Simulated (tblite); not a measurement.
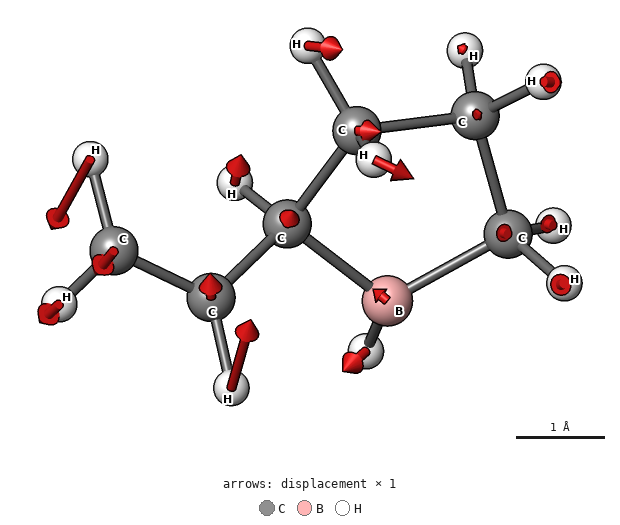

A relaxation of C$_{6}$H$_{11}$B. The starting structure is drawn; red arrows show the displacements, at their true length. The two geometries are superimposed by the best rigid fit.

A ball-and-stick model, seen at a tilt.

Computed with GFN2-xTB geometry optimisation, gas phase (tblite 0.8.0). 

What did the optimiser do to the structure, and how much energy did it gain?

The largest move after the best rigid fit is that of an H atom, 1.43 Å. Largest moves by element: H 1.43 Å, C 0.57 Å, B 0.23 Å. Among the contacts that change: C–C 1.349 → 1.321 Å, C–H 1.118 → 1.091 Å, B–H 1.190 → 1.166 Å, C–C 1.517 → 1.538 Å. Among the angles between lasting bonds that change: C–B–H 119.6° → 127.2°, C–B–H 118.7° → 126.2°, C–C–B 111.2° → 117.5°. Groups turn about C–C by about 65°. Over 132 geometry steps the energy falls by 54.3 kJ/mol.

Timing: the GFN2-xTB geometry optimisation behind this (18 atoms in its input) took 0.61 s of wall time on one thread of Arm Neoverse V2, with a peak memory of 0.18 GiB. The host was shared, so the time is rough.
